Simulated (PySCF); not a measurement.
# C3H7FOSi: NMR shifts at several levels of theory

Aim: compute the NMR shifts of C3H7FOSi (`C=C(CF)O[SiH3]`) at several levels, and see how far they spread and what each costs.

Programs: PySCF 2.14.0, with density-fitted response routines of our own. Each step states its level of theory. These are calculated values for one molecule in the gas phase, unless marked as measured. Atoms are numbered from 0 throughout.

### Step 1. The starting structure

13 atoms, charge 0, multiplicity 1; geometry from: GFN2-xTB. The atoms were then displaced at random by about 0.01 Å, so the start is not that level's minimum.

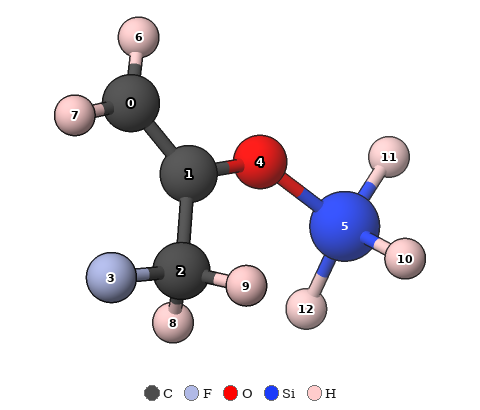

As it starts; carbon dark grey, fluorine light blue, oxygen red, silicon blue, hydrogen pink, atoms numbered.

### Step 2. Relaxing the molecule at PBE0-D3(BJ)/def2-SVP

The job: settings as JSON, then the geometry in Å.

```
{"job": {"xc": "PBE0", "basis": "def2-SVP", "d3": "d3bj", "grid": 1, "shake": 0.01, "kind": "geom"}, "charge": 0, "multiplicity": 1}
C     -0.680830    -1.954670     0.334320
C     -0.301550    -0.704220     0.047000
C     -0.708230     0.046290    -1.206370
F     -1.477410    -0.685900    -2.004950
O      0.513880    -0.030550     0.876210
Si     1.210150     1.447520     0.910400
H     -0.381300    -2.419410     1.235270
H     -1.332320    -2.457080    -0.344750
H     -1.226760     0.974000    -0.916230
H      0.200260     0.298810    -1.775650
H      2.090420     1.619170    -0.231840
H      1.924800     1.336370     2.184140
H      0.174710     2.512790     0.882120
```

Launch:

```console
$ OMP_NUM_THREADS=1 python probes_run.py task.json out
```

This one command runs all jobs of the session in turn.

The program printed:

```text
step   0  E = -582.32590443  max force = 0.025622
step   1  E = -582.33152822  max force = 0.008519
step   2  E = -582.33182160  max force = 0.003264
step   3  E = -582.33187510  max force = 0.002359
step   4  E = -582.33194205  max force = 0.000806
step   5  E = -582.33197670  max force = 0.000756
step   6  E = -582.33205191  max force = 0.001597
step   7  E = -582.33211031  max force = 0.002379
step   8  E = -582.33217355  max force = 0.001206
step   9  E = -582.33222382  max force = 0.000873
step  10  E = -582.33227907  max force = 0.001469
step  11  E = -582.33234037  max force = 0.002139
step  12  E = -582.33248200  max force = 0.002308
step  13  E = -582.33264797  max force = 0.001685
step  14  E = -582.33270521  max force = 0.001343
step  15  E = -582.33278403  max force = 0.001247
step  16  E = -582.33312228  max force = 0.003240
step  17  E = -582.33342740  max force = 0.002162
step  18  E = -582.33388043  max force = 0.005531
step  19  E = -582.33455372  max force = 0.007381
step  20  E = -582.33594220  max force = 0.006593
step  21  E = -582.33674903  max force = 0.003764
step  22  E = -582.33721046  max force = 0.007407
step  23  E = -582.33754630  max force = 0.001932
step  24  E = -582.33770155  max force = 0.002153
step  25  E = -582.33775593  max force = 0.001691
step  26  E = -582.33779893  max force = 0.000494
step  27  E = -582.33782353  max force = 0.000448
step  28  E = -582.33783070  max force = 0.000261
optimisation converged
```

Run time: 2.7 min. Hardware: 1 thread of Arm Neoverse V1, shared host; peak memory 0.5 GiB.

Step by step:

```csv
step,energy from step 0 (eV),largest force component (eV/Å)
0,0.0000,1.3175
1,-0.1530,0.4381
2,-0.1610,0.1678
3,-0.1625,0.1213
4,-0.1643,0.0414
5,-0.1652,0.0389
6,-0.1673,0.0821
7,-0.1689,0.1223
8,-0.1706,0.0620
9,-0.1720,0.0449
10,-0.1735,0.0755
11,-0.1751,0.1100
12,-0.1790,0.1187
13,-0.1835,0.0866
14,-0.1851,0.0691
15,-0.1872,0.0641
16,-0.1964,0.1666
17,-0.2047,0.1112
18,-0.2170,0.2844
19,-0.2354,0.3795
20,-0.2731,0.3390
21,-0.2951,0.1936
22,-0.3077,0.3809
23,-0.3168,0.0993
24,-0.3210,0.1107
25,-0.3225,0.0870
26,-0.3237,0.0254
27,-0.3243,0.0230
28,-0.3245,0.0134
```

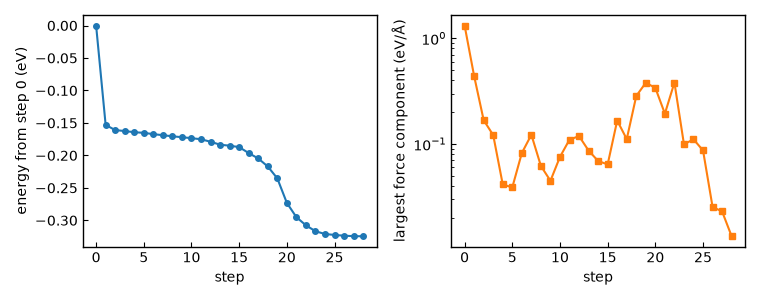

Energy and force, step by step.

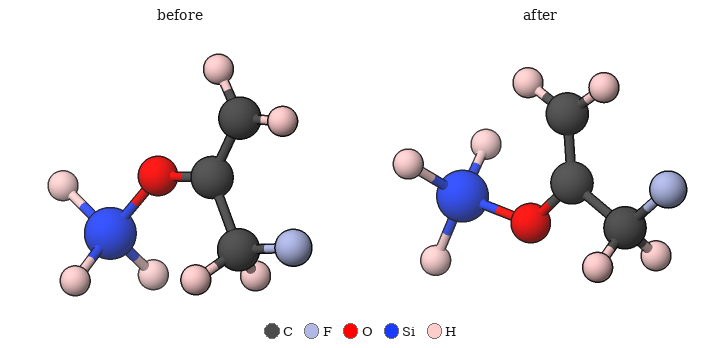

The geometry before (left) and after (right).

Distances of close pairs at the start and the end, largest changes first:

```csv
bond,before (Å),after (Å),change (Å)
O4–Si5,1.634,1.684,+0.049
Si5–H10,1.452,1.492,+0.040
C0–H6,1.057,1.092,+0.035
C2–F3,1.329,1.362,+0.034
C0–H7,1.067,1.089,+0.023
Si5–H11,1.465,1.485,+0.020
C1–C2,1.516,1.499,-0.017
C1–O4,1.344,1.353,+0.009
```

The next job starts from the end point, and lists it.

```csv
at the end point,value
"rotational constants (GHz, main isotopes)","8.576, 1.353, 1.194"
dipole moment (D),1.74
```

### Step 3. Shielding tensors: HF/pcSseg-1

The job: settings as JSON, then the geometry in Å.

```
{"job": {"kind": "nmr", "xc": "HF", "basis": "pcSseg-1", "pop": false}, "charge": 0, "multiplicity": 1}
C     -0.409895    -1.303944     0.561317
C     -0.322064    -0.311727    -0.327345
C     -1.020312    -0.310253    -1.654257
F     -1.743622    -1.448167    -1.848747
O      0.387869     0.831203    -0.185529
Si     1.293828     1.293187     1.156341
H      0.111652    -1.273795     1.520710
H     -1.018630    -2.175809     0.324387
H     -1.688937     0.567608    -1.707432
H     -0.268465    -0.206555    -2.457069
H      0.416733     1.395351     2.359119
H      1.857033     2.619610     0.796669
H      2.380773     0.303714     1.412637
```

With the program's defaults for keys left out, this is: GIAO HF/pcSseg-1 NMR shielding, non-relativistic, gas phase.

The program printed:

```text
final grid: 105968 points
cycle   1  E = -580.7298501122  dE =  8.759e-01  |g| = 7.149e-01  |ddm| = 3.059e+00
cycle   2  E = -580.8268031618  dE = -9.695e-02  |g| = 4.000e-01  |ddm| = 6.675e-01
cycle   3  E = -580.8540201855  dE = -2.722e-02  |g| = 7.000e-02  |ddm| = 2.552e-01
cycle   4  E = -580.8555421681  dE = -1.522e-03  |g| = 1.393e-02  |ddm| = 8.804e-02
cycle   5  E = -580.8556095744  dE = -6.741e-05  |g| = 3.861e-03  |ddm| = 2.110e-02
cycle   6  E = -580.8556154896  dE = -5.915e-06  |g| = 1.446e-03  |ddm| = 6.357e-03
cycle   7  E = -580.8556165277  dE = -1.038e-06  |g| = 6.873e-04  |ddm| = 2.227e-03
cycle   8  E = -580.8556167351  dE = -2.075e-07  |g| = 1.852e-04  |ddm| = 1.214e-03
cycle   9  E = -580.8556167592  dE = -2.407e-08  |g| = 6.712e-05  |ddm| = 4.301e-04
cycle  10  E = -580.8556167622  dE = -2.986e-09  |g| = 2.535e-05  |ddm| = 1.546e-04
cycle  11  E = -580.8556167625  dE = -3.454e-10  |g| = 7.291e-06  |ddm| = 5.167e-05
converged SCF energy = -580.8556167625

GIAO shielding tensors (ppm)
atom      isotropic    diamagn.    paramagn.     s11        s22        s33       span
  0 C      101.333     257.353    -156.020     -1.405    127.593    177.811    179.216
  1 C       27.155     252.344    -225.189   -102.762     69.190    115.038    217.800
  2 C      116.981     239.008    -122.028     91.921     95.027    163.993     72.072
  3 F      456.421     471.160     -14.739    432.157    439.325    497.781     65.625
  4 O      271.425     402.571    -131.146    197.209    271.609    345.455    148.246
  5 Si     432.396     875.606    -443.210    403.425    406.407    487.356     83.931
  6 H       27.248      32.634      -5.385     24.646     24.945     32.154      7.508
  7 H       26.781      30.549      -3.767     23.725     26.483     30.135      6.410
  8 H       27.201      27.760      -0.559     22.966     27.980     30.657      7.691
  9 H       27.195      27.737      -0.542     22.939     27.991     30.655      7.715
 10 H       27.206      29.461      -2.254     24.288     25.523     31.808      7.520
 11 H       27.287      28.893      -1.606     23.804     25.638     32.419      8.615
 12 H       27.186      29.471      -2.284     24.248     25.526     31.784      7.537
```

It took 5.7 s on 1 thread of Arm Neoverse V1, shared host; peak memory 0.77 GiB.

Shifts follow as δ = σ(reference) − σ, with reference shieldings (ppm) from runs at the same level and on the same kind of geometry: ¹H TMS 31.69, ¹³C TMS 190.8, ²⁹Si TMS 393.4, ¹⁹F CFCl3 246.4, ¹⁷O H2O 333.3. The references are single molecules in the gas phase, so shifts against H2O, NH3, PH3, H3PO4 or CFCl3 are not on the usual liquid scales and can be off by tens of ppm. Atoms listed in one row are averaged.

```csv
atoms,environment,σ (ppm),δ (ppm)
C1,alkene carbon bearing oxygen,27.2,163.7
C0,β carbon of an enol-ether or enamine type C=C,101.3,89.5
C2,allylic sp3 CH2 bonded to F,117.0,73.9
H7,hydrogen on a β carbon of an enol-ether or enamine type C=C,26.78,4.90
"H8, H9",hydrogen on an allylic sp3 CH2 bonded to F,27.20,4.49
"H10, H11, H12",hydrogen on a silicon bonded to O,27.23,4.46
H6,hydrogen on a β carbon of an enol-ether or enamine type C=C,27.25,4.44
F3,fluorine on an sp3 carbon,456.4,-210.1
O4,"oxygen bonded to C, Si",271.4,61.9
Si5,"silicon bonded to O, 3 H",432.4,-39.0
```

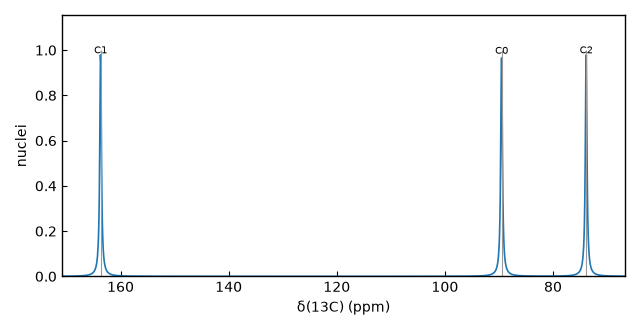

¹³C lines at the computed shifts, without couplings. Lines are broadened to a width of 0.36 ppm (Lorentzian).

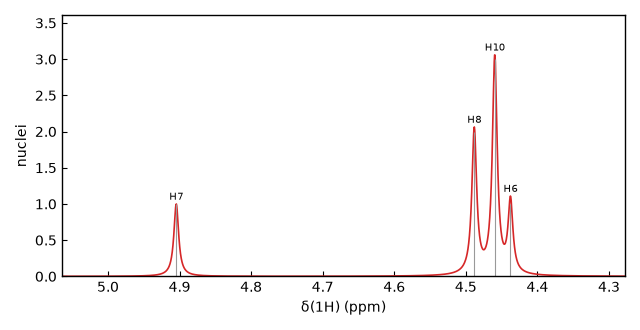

¹H lines at the computed shifts, without couplings. Lines are broadened to a width of 0.01 ppm (Lorentzian).

### Step 4. Shielding tensors: LDA/pcSseg-1

The job, as its differences from that of step 3:

```diff
@@ -1,2 +1,2 @@
-{"job": {"kind": "nmr", "xc": "HF", "basis": "pcSseg-1", "pop": false}, "charge": 0, "multiplicity": 1}
+{"job": {"kind": "nmr", "xc": "LDA", "basis": "pcSseg-1", "pop": false}, "charge": 0, "multiplicity": 1}
 C     -0.409895    -1.303944     0.561317
```

Method: GIAO LDA/pcSseg-1 NMR shielding, non-relativistic, gas phase.

The program printed:

```text
coarse grid: 11400 points
cycle   1  E = -579.4527285218  dE =  5.469e-01  |g| = 8.139e-01  |ddm| = 3.208e+00
cycle   2  E = -579.0875435637  dE =  3.652e-01  |g| = 1.602e+00  |ddm| = 2.210e+00
cycle   3  E = -579.5653961836  dE = -4.779e-01  |g| = 2.105e-01  |ddm| = 1.714e+00
cycle   4  E = -579.5709936821  dE = -5.597e-03  |g| = 1.221e-01  |ddm| = 2.476e-01
cycle   5  E = -579.5739511426  dE = -2.957e-03  |g| = 4.702e-02  |ddm| = 1.350e-01
cycle   6  E = -579.5745156891  dE = -5.645e-04  |g| = 1.109e-02  |ddm| = 4.820e-02
cycle   7  E = -579.5745445146  dE = -2.883e-05  |g| = 2.132e-03  |ddm| = 1.007e-02
cycle   8  E = -579.5745453508  dE = -8.363e-07  |g| = 7.490e-04  |ddm| = 1.807e-03
final grid: 105968 points
cycle   9  E = -579.6222430310  dE = -3.045e-05  |g| = 4.640e-03  |ddm| = 2.061e-02
cycle  10  E = -579.6222338183  dE =  9.213e-06  |g| = 8.574e-03  |ddm| = 8.587e-03
cycle  11  E = -579.6222471259  dE = -1.331e-05  |g| = 8.145e-04  |ddm| = 5.941e-03
cycle  12  E = -579.6222472413  dE = -1.153e-07  |g| = 4.470e-04  |ddm| = 1.101e-03
cycle  13  E = -579.6222472772  dE = -3.590e-08  |g| = 1.749e-04  |ddm| = 4.528e-04
cycle  14  E = -579.6222472836  dE = -6.476e-09  |g| = 2.001e-05  |ddm| = 1.643e-04
cycle  15  E = -579.6222472837  dE = -9.868e-11  |g| = 9.988e-06  |ddm| = 2.979e-05
converged SCF energy = -579.6222472837

GIAO shielding tensors (ppm)
atom      isotropic    diamagn.    paramagn.     s11        s22        s33       span
  0 C       92.357     258.169    -165.811      4.219    103.018    169.835    165.616
  1 C       10.087     255.205    -245.118    -98.195     41.236     87.220    185.415
  2 C       92.426     243.017    -150.592     64.337     65.328    147.612     83.274
  3 F      425.327     468.944     -43.617    394.058    403.960    477.964     83.906
  4 O      225.163     399.350    -174.187    124.763    230.664    320.061    195.297
  5 Si     351.786     880.973    -529.186    302.707    306.025    446.627    143.920
  6 H       26.457      31.899      -5.442     24.017     24.757     30.598      6.581
  7 H       26.146      30.449      -4.303     23.764     25.695     28.979      5.215
  8 H       25.939      27.337      -1.398     22.030     26.720     29.067      7.037
  9 H       25.932      27.296      -1.365     22.011     26.720     29.064      7.052
 10 H       25.447      28.715      -3.268     22.651     23.639     30.050      7.399
 11 H       25.663      28.040      -2.378     22.369     24.339     30.281      7.912
 12 H       25.417      28.712      -3.295     22.616     23.611     30.024      7.408
```

It took 15 s on 1 thread of Arm Neoverse V1, shared host; peak memory 0.77 GiB.

Key values: δ C1 170.6, C0 88.4, C2 88.3, F3 -286.1, H10 5.32, H8 4.89 ppm (means over like atoms).

### Step 5. NMR shieldings: PBE/pcSseg-1

The job, as its differences from that of step 4:

```diff
@@ -1,2 +1,2 @@
-{"job": {"kind": "nmr", "xc": "LDA", "basis": "pcSseg-1", "pop": false}, "charge": 0, "multiplicity": 1}
+{"job": {"kind": "nmr", "xc": "PBE", "basis": "pcSseg-1", "pop": false}, "charge": 0, "multiplicity": 1}
 C     -0.409895    -1.303944     0.561317
```

With the program's defaults for keys left out, this is: GIAO PBE/pcSseg-1 NMR shielding, non-relativistic, gas phase.

The program printed:

```text
coarse grid: 11400 points
cycle   1  E = -582.3700989891  dE =  5.546e-01  |g| = 8.218e-01  |ddm| = 3.209e+00
cycle   2  E = -582.0227365445  dE =  3.474e-01  |g| = 1.577e+00  |ddm| = 2.153e+00
cycle   3  E = -582.4851456903  dE = -4.624e-01  |g| = 1.986e-01  |ddm| = 1.661e+00
cycle   4  E = -582.4902636118  dE = -5.118e-03  |g| = 1.155e-01  |ddm| = 2.334e-01
cycle   5  E = -582.4928730555  dE = -2.609e-03  |g| = 4.550e-02  |ddm| = 1.283e-01
cycle   6  E = -582.4933987020  dE = -5.256e-04  |g| = 1.049e-02  |ddm| = 4.631e-02
cycle   7  E = -582.4934246469  dE = -2.594e-05  |g| = 2.094e-03  |ddm| = 9.427e-03
cycle   8  E = -582.4934254100  dE = -7.631e-07  |g| = 7.158e-04  |ddm| = 1.659e-03
final grid: 105968 points
cycle   9  E = -582.5634359511  dE = -1.043e-05  |g| = 1.664e-02  |ddm| = 2.871e-02
cycle  10  E = -582.5632610582  dE =  1.749e-04  |g| = 3.474e-02  |ddm| = 3.410e-02
cycle  11  E = -582.5634831499  dE = -2.221e-04  |g| = 4.800e-03  |ddm| = 2.643e-02
cycle  12  E = -582.5634887139  dE = -5.564e-06  |g| = 1.065e-03  |ddm| = 4.721e-03
cycle  13  E = -582.5634889040  dE = -1.901e-07  |g| = 3.337e-04  |ddm| = 9.882e-04
cycle  14  E = -582.5634889324  dE = -2.841e-08  |g| = 6.755e-05  |ddm| = 3.493e-04
cycle  15  E = -582.5634889333  dE = -9.186e-10  |g| = 2.062e-05  |ddm| = 7.002e-05
converged SCF energy = -582.5634889333

GIAO shielding tensors (ppm)
atom      isotropic    diamagn.    paramagn.     s11        s22        s33       span
  0 C       95.263     257.499    -162.236      9.833    107.995    167.962    158.130
  1 C       15.513     254.686    -239.173    -89.012     45.103     90.447    179.460
  2 C       94.742     242.746    -148.004     67.397     69.259    147.570     80.173
  3 F      417.102     469.201     -52.100    385.767    404.583    460.955     75.188
  4 O      224.503     399.425    -174.921    129.426    229.747    314.337    184.911
  5 Si     371.830     880.367    -508.537    327.486    332.862    455.142    127.655
  6 H       26.920      32.484      -5.564     24.503     25.236     31.020      6.516
  7 H       26.580      30.926      -4.345     24.190     26.063     29.489      5.299
  8 H       26.414      27.835      -1.421     22.579     27.178     29.486      6.907
  9 H       26.408      27.791      -1.383     22.563     27.178     29.483      6.921
 10 H       26.054      29.293      -3.239     23.300     24.275     30.587      7.288
 11 H       26.291      28.616      -2.325     23.024     24.949     30.901      7.877
 12 H       26.024      29.287      -3.263     23.258     24.253     30.561      7.303
```

It took 18 s on 1 thread of Arm Neoverse V1, shared host; peak memory 0.77 GiB.

This run: δ C1 164.5, C2 85.3, C0 84.8, F3 -272.4, H10 5.07, H8 4.79 ppm (means over like atoms).

### Step 6. Shielding tensors: BLYP/pcSseg-1

The job, as its differences from that of step 5:

```diff
@@ -1,2 +1,2 @@
-{"job": {"kind": "nmr", "xc": "PBE", "basis": "pcSseg-1", "pop": false}, "charge": 0, "multiplicity": 1}
+{"job": {"kind": "nmr", "xc": "BLYP", "basis": "pcSseg-1", "pop": false}, "charge": 0, "multiplicity": 1}
 C     -0.409895    -1.303944     0.561317
```

Method: GIAO BLYP/pcSseg-1 NMR shielding, non-relativistic, gas phase.

The program printed:

```text
coarse grid: 11400 points
cycle   1  E = -582.7530053889  dE =  5.572e-01  |g| = 8.993e-01  |ddm| = 3.228e+00
cycle   2  E = -582.3132154824  dE =  4.398e-01  |g| = 1.763e+00  |ddm| = 2.414e+00
cycle   3  E = -582.8852308864  dE = -5.720e-01  |g| = 2.323e-01  |ddm| = 1.912e+00
cycle   4  E = -582.8918614004  dE = -6.631e-03  |g| = 1.426e-01  |ddm| = 2.831e-01
cycle   5  E = -582.8959860745  dE = -4.125e-03  |g| = 5.115e-02  |ddm| = 1.515e-01
cycle   6  E = -582.8966430755  dE = -6.570e-04  |g| = 1.242e-02  |ddm| = 5.213e-02
cycle   7  E = -582.8966797767  dE = -3.670e-05  |g| = 2.409e-03  |ddm| = 1.130e-02
cycle   8  E = -582.8966807211  dE = -9.444e-07  |g| = 8.854e-04  |ddm| = 1.926e-03
final grid: 105968 points
cycle   9  E = -582.9696060420  dE = -2.483e-05  |g| = 1.069e-02  |ddm| = 2.393e-02
cycle  10  E = -582.9695470169  dE =  5.903e-05  |g| = 2.082e-02  |ddm| = 2.031e-02
cycle  11  E = -582.9696260600  dE = -7.904e-05  |g| = 2.975e-03  |ddm| = 1.513e-02
cycle  12  E = -582.9696280677  dE = -2.008e-06  |g| = 7.547e-04  |ddm| = 3.034e-03
cycle  13  E = -582.9696281590  dE = -9.127e-08  |g| = 2.384e-04  |ddm| = 7.222e-04
cycle  14  E = -582.9696281725  dE = -1.350e-08  |g| = 5.663e-05  |ddm| = 2.466e-04
cycle  15  E = -582.9696281732  dE = -6.830e-10  |g| = 1.815e-05  |ddm| = 5.926e-05
converged SCF energy = -582.9696281732

GIAO shielding tensors (ppm)
atom      isotropic    diamagn.    paramagn.     s11        s22        s33       span
  0 C       91.169     257.068    -165.899      5.438    104.639    163.430    157.992
  1 C        9.084     254.403    -245.319    -97.499     38.966     85.786    183.285
  2 C       89.022     242.346    -153.324     61.571     63.106    142.389     80.818
  3 F      414.122     470.005     -55.882    382.101    404.341    455.925     73.824
  4 O      220.812     400.258    -179.446    128.152    224.119    310.165    182.013
  5 Si     366.700     879.937    -513.237    323.885    330.034    446.181    122.296
  6 H       27.176      32.869      -5.692     24.826     25.522     31.182      6.356
  7 H       26.838      31.131      -4.293     24.464     26.304     29.748      5.284
  8 H       26.571      28.071      -1.500     22.825     27.312     29.576      6.751
  9 H       26.565      28.020      -1.454     22.809     27.311     29.576      6.767
 10 H       26.362      29.618      -3.256     23.651     24.596     30.839      7.188
 11 H       26.611      28.863      -2.252     23.355     25.268     31.209      7.855
 12 H       26.332      29.610      -3.277     23.606     24.578     30.813      7.207
```

Run time: 18 s. Hardware: 1 thread of Arm Neoverse V1, shared host; peak memory 0.77 GiB.

This run: δ C1 166.2, C2 86.3, C0 84.1, F3 -268.7, H10 4.93, H8 4.79 ppm (means over like atoms).

### Step 7. Nuclear shieldings: BP86/pcSseg-1

The job, as its differences from that of step 6:

```diff
@@ -1,2 +1,2 @@
-{"job": {"kind": "nmr", "xc": "BLYP", "basis": "pcSseg-1", "pop": false}, "charge": 0, "multiplicity": 1}
+{"job": {"kind": "nmr", "xc": "BP86", "basis": "pcSseg-1", "pop": false}, "charge": 0, "multiplicity": 1}
 C     -0.409895    -1.303944     0.561317
```

Level: GIAO BP86/pcSseg-1 NMR shielding, non-relativistic, gas phase.

The program printed:

```text
coarse grid: 11400 points
cycle   1  E = -582.8795489461  dE =  5.550e-01  |g| = 8.314e-01  |ddm| = 3.209e+00
cycle   2  E = -582.5280677651  dE =  3.515e-01  |g| = 1.594e+00  |ddm| = 2.099e+00
cycle   3  E = -582.9959795820  dE = -4.679e-01  |g| = 1.978e-01  |ddm| = 1.612e+00
cycle   4  E = -583.0009940271  dE = -5.014e-03  |g| = 1.173e-01  |ddm| = 2.360e-01
cycle   5  E = -583.0037663666  dE = -2.772e-03  |g| = 4.383e-02  |ddm| = 1.275e-01
cycle   6  E = -583.0042529202  dE = -4.866e-04  |g| = 1.008e-02  |ddm| = 4.450e-02
cycle   7  E = -583.0042772129  dE = -2.429e-05  |g| = 2.041e-03  |ddm| = 9.122e-03
cycle   8  E = -583.0042779127  dE = -6.999e-07  |g| = 7.623e-04  |ddm| = 1.651e-03
final grid: 105968 points
cycle   9  E = -583.0758329841  dE = -3.458e-05  |g| = 8.077e-03  |ddm| = 2.574e-02
cycle  10  E = -583.0757851936  dE =  4.779e-05  |g| = 1.754e-02  |ddm| = 1.751e-02
cycle  11  E = -583.0758429973  dE = -5.780e-05  |g| = 2.513e-03  |ddm| = 1.435e-02
cycle  12  E = -583.0758446049  dE = -1.608e-06  |g| = 6.966e-04  |ddm| = 2.549e-03
cycle  13  E = -583.0758447516  dE = -1.467e-07  |g| = 2.345e-04  |ddm| = 5.911e-04
cycle  14  E = -583.0758447039  dE =  4.764e-08  |g| = 2.590e-05  |ddm| = 2.167e-04
cycle  15  E = -583.0758447041  dE = -1.307e-10  |g| = 1.344e-05  |ddm| = 3.558e-05
converged SCF energy = -583.0758447041

GIAO shielding tensors (ppm)
atom      isotropic    diamagn.    paramagn.     s11        s22        s33       span
  0 C       94.717     257.904    -163.187      9.315    107.898    166.937    157.622
  1 C       14.958     254.983    -240.025    -89.466     44.678     89.661    179.127
  2 C       94.412     242.760    -148.348     67.038     69.133    147.063     80.025
  3 F      418.417     469.315     -50.898    387.884    404.978    462.390     74.506
  4 O      224.841     399.685    -174.845    131.641    229.149    313.733    182.092
  5 Si     370.638     880.305    -509.667    327.400    332.611    451.904    124.505
  6 H       26.984      32.540      -5.555     24.593     25.284     31.076      6.483
  7 H       26.647      30.935      -4.288     24.256     26.136     29.548      5.292
  8 H       26.479      27.865      -1.386     22.638     27.257     29.544      6.906
  9 H       26.473      27.821      -1.348     22.622     27.256     29.541      6.919
 10 H       26.154      29.380      -3.225     23.389     24.395     30.679      7.290
 11 H       26.393      28.681      -2.288     23.117     25.038     31.024      7.907
 12 H       26.125      29.374      -3.249     23.347     24.374     30.653      7.306
```

Run time: 18 s. Hardware: 1 thread of Arm Neoverse V1, shared host; peak memory 0.77 GiB.

This run: δ C1 164.8, C2 85.3, C0 85.0, F3 -273.7, H10 5.04, H8 4.79 ppm (means over like atoms).

(Part 1 of 2 ends here.)
